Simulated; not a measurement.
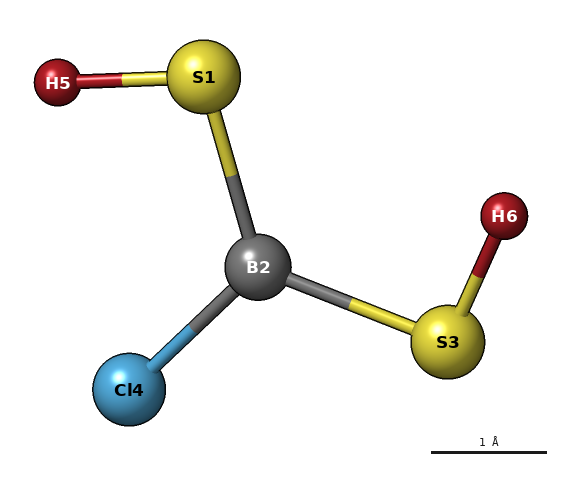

The view is orthographic, and the bar gives the scale. Computed geometry: PBE-D4/def2-SVP optimisation. No frequency run is at hand to confirm it as a minimum.

Write Cartesian coordinates in Å in the frame of the picture: x to the right, y up, z towards the viewer, origin at the mean of the atomic positions.

```xyz
6
BClH2S2
S   -0.55   1.33   0.37
B   -0.08  -0.33  -0.17
S    1.58  -0.99   0.14
Cl  -1.20  -1.40  -1.02
H   -1.83   1.28  -0.11
H    2.07   0.11   0.78
```

Time and hardware: the calculation behind this (6 atoms in its input) took 8.5 s on 4 threads of Arm Neoverse V1. The host was shared with other jobs. The program was a development build.
